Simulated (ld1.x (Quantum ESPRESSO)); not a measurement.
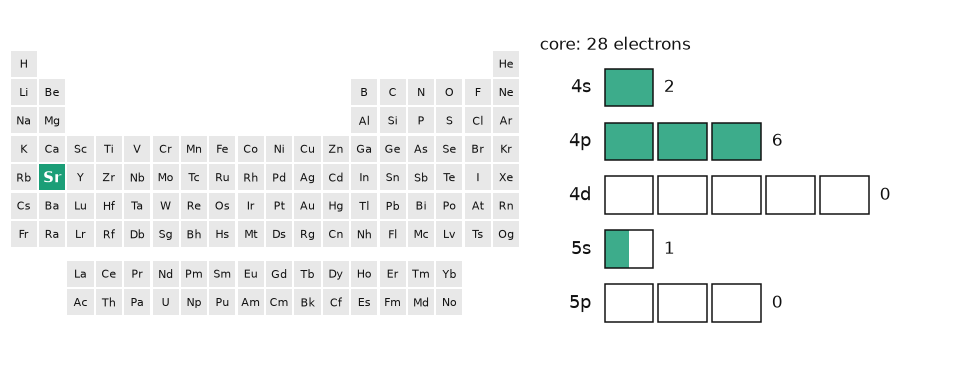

Fig. 1: Left, the place of strontium in the periodic table; right, the valence shells of the reference configuration: a box for each of the 2l + 1 orbitals, shaded by the share of the shell that is filled, with the electron count at the right.

Run report: Sr, pseudopotential generation

Strontium (Sr, Z = 38), core [Ar] 3d10, reference valence 4s2 4p6 4d0 5s1 5p0 (an ion of charge +1), valence charge 10. Level asked for: ultrasoft potential, PBEsol, scalar-relativistic, made with ld1.x (Quantum ESPRESSO) 7.5.

### Input file
```
 &input
   title='Sr', zed=38., rel=1, dft='PBESOL', iswitch=3,
   config='[Kr] 4d0 5s1 5p0',
   nld=3, rlderiv=3.80, eminld=-5.0, emaxld=5.0, deld=0.02
 /
 &inputp
   pseudotype=3, tm=.true., lloc=-1, rcloc=3.35,
   nlcc=.false.,
   which_augfun='PSQ', rmatch_augfun=1.85,
   file_pseudopw='Sr.UPF', file_wfcaegen='ae.wfc', file_wfcncgen='nc.wfc', file_beta='beta', file_chi='chi', file_wfcusgen='us.wfc'
 /
6
4S  1  0   2.00   0.00  1.75  2.10  0.0
5S  2  0   1.00   0.00  1.75  2.10  0.0
4P  2  1   6.00   0.00  2.30  2.85  0.0
5P  3  1   0.00   0.00  2.30  2.85  0.0
4D  3  2   0.00   0.00  3.15  3.50  0.0
4D  3  2   0.00   3.75  3.15  3.50  0.0
 &test
   configts(1)='4s2 4p6 4d0 5s1 5p0'
 /
```

Hardware: 1 CPU thread, shared host.

Launched with:
```bash
ld1.x < Sr.in > Sr.out
```

### Log
```
     Program LD1 v.7.5
     --------------------------- All-electron run ----------------------------

     Sr
     scalar relativistic calculation

     atomic number is 38.00
     dft =PBESOL   lsd =0 sic =0 latt =0  beta=0.20 tr2=1.0E-14
     Exchange-correlation= PBESOL
                           (   1   4  10   8   0   0   0)
     mesh =1221 r(mesh) = 100.72700 a.u. xmin = -7.00 dx = 0.01250
     1 Ry =  13.60569312 eV, c = 137.03599908

     n l     nl                  e(Ry)          e(Ha)          e(eV)
     1 0     1S 1( 2.00)     -1171.0375      -585.5188    -15932.7771
     2 0     2S 1( 2.00)      -158.9828       -79.4914     -2163.0711
     2 1     2P 1( 6.00)      -141.3504       -70.6752     -1923.1701
     3 0     3S 1( 2.00)       -24.9686       -12.4843      -339.7145
     3 1     3P 1( 6.00)       -19.2802        -9.6401      -262.3200
     4 0     4S 1( 2.00)        -3.4709        -1.7355       -47.2244
     4 1     4P 1( 6.00)        -2.1399        -1.0700       -29.1152
     3 2     3D 1(10.00)        -9.8809        -4.9405      -134.4369
     4 2     4D 1( 0.00)        -0.4991        -0.2496        -6.7909
     5 0     5S 1( 1.00)        -0.6130        -0.3065        -8.3409
     5 1     5P 1( 0.00)        -0.3969        -0.1985        -5.4007

     final scf error:  4.6E-15 reached in  31 iterations

     Etot =   -6354.718679 Ry,   -3177.359339 Ha,  -86460.352225 eV

     Ekin =    6516.151479 Ry,    3258.075739 Ha,   88656.757364 eV
     Encl =  -15291.313943 Ry,   -7645.656971 Ha, -208048.924955 eV
     Eh   =    2626.103619 Ry,    1313.051809 Ha,   35729.959948 eV
     Exc  =    -205.659834 Ry,    -102.829917 Ha,   -2798.144583 eV

     normalization and overlap integrals

     s(1S/1S) =  1.000000  <r> =   0.0392  <r2> =    0.0021  r(max) =   0.0257
     s(2S/2S) =  1.000000  <r> =   0.1726  <r2> =    0.0351  r(max) =   0.1459
     s(2P/2P) =  1.000000  <r> =   0.1504  <r2> =    0.0277  r(max) =   0.1165
     s(3S/3S) =  1.000000  <r> =   0.4924  <r2> =    0.2784  r(max) =   0.4382
     s(3P/3P) =  1.000000  <r> =   0.4988  <r2> =    0.2905  r(max) =   0.4328
     s(4S/4S) =  1.000000  <r> =   1.3552  <r2> =    2.0876  r(max) =   1.1911
     s(4P/4P) =  1.000000  <r> =   1.5607  <r2> =    2.8048  r(max) =   1.3330
     s(3D/3D) =  1.000000  <r> =   0.4984  <r2> =    0.3029  r(max) =   0.3772
     s(4D/4D) =  1.000000  <r> =   2.7923  <r2> =    9.5475  r(max) =   1.9886
     s(5S/5S) =  1.000000  <r> =   3.8900  <r2> =   17.0546  r(max) =   3.4467
     s(5P/5P) =  1.000000  <r> =   4.8605  <r2> =   26.6460  r(max) =   4.2627

     ------------------------ End of All-electron run ------------------------

     --------------------- Generating US pseudopotential ---------------------

      Generating local potential from pseudized AE potential:
      Matching radius rcloc =   3.3500

      Local pseudo, rcloc= 3.362 Estimated cut-off energy=     2.01 Ry
      Wfc-us  4S rcutus= 2.091  Estimated cut-off energy=    12.33 Ry
      Wfc-us  5S rcutus= 2.091  Estimated cut-off energy=    24.80 Ry
      Wfc-us  4P rcutus= 2.822  Estimated cut-off energy=    10.88 Ry
      Wfc-us  5P rcutus= 2.822  Estimated cut-off energy=    20.60 Ry
      Wfc-us  4D rcutus= 3.534  Estimated cut-off energy=     9.26 Ry
      Wfc-us  4D rcutus= 3.534  Estimated cut-off energy=    15.35 Ry

     Q pseudized with Bessel functions
     Expected ecutrho=     112.2149 due to l1=  2   l2=  2

 %%%%%%%%%%%%%%%%%%%%%%%%%%%%%%%%%%%%%%%%%%%%%%%%%%%%%%%%%%%%%%%%%%%%%%%%%%%%%%
     Error in routine chargeps (1):
     negative rho
 %%%%%%%%%%%%%%%%%%%%%%%%%%%%%%%%%%%%%%%%%%%%%%%%%%%%%%%%%%%%%%%%%%%%%%%%%%%%%%

     stopping ...
```

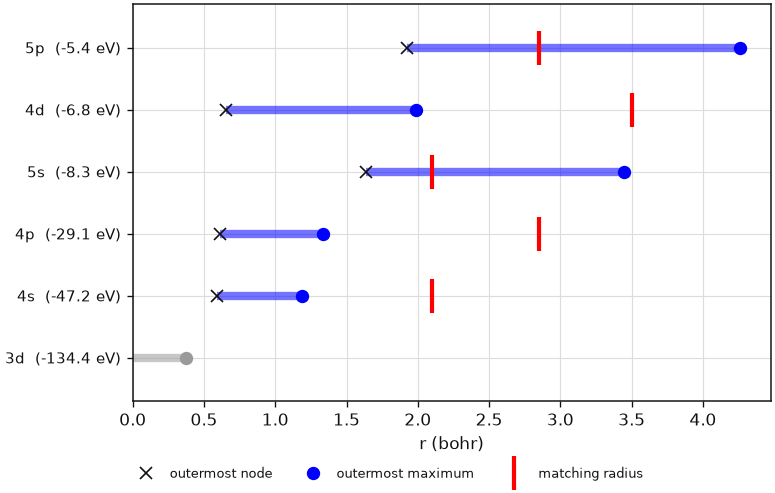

Fig. 2: Outer shells of the all-electron reference atom: each bar runs from the outermost node (or the nucleus) to the outermost maximum of u(r); the tick is the radius chosen for the pseudo-wave. Shells without a tick have no pseudo-wave of their own. Levels, nodes and maxima are from ld1.x, scalar-relativistic.

- Radii against the shells: 4s: 2.10 bohr, outside the maximum; 4p: 2.85 bohr, outside the maximum; 5s: 2.10 bohr, between node and maximum; 4d: 3.50 bohr, outside the maximum; 5p: 2.85 bohr, between node and maximum.

### What the run reported

```
 quantity                value
  outcome  ended with an error
wall time               0.86 s
```

### Diagnosis

The generator stopped with the message “chargeps: negative rho”. In words: the spherical valence density built from the smooth waves and the augmentation charge turned negative at some radius.
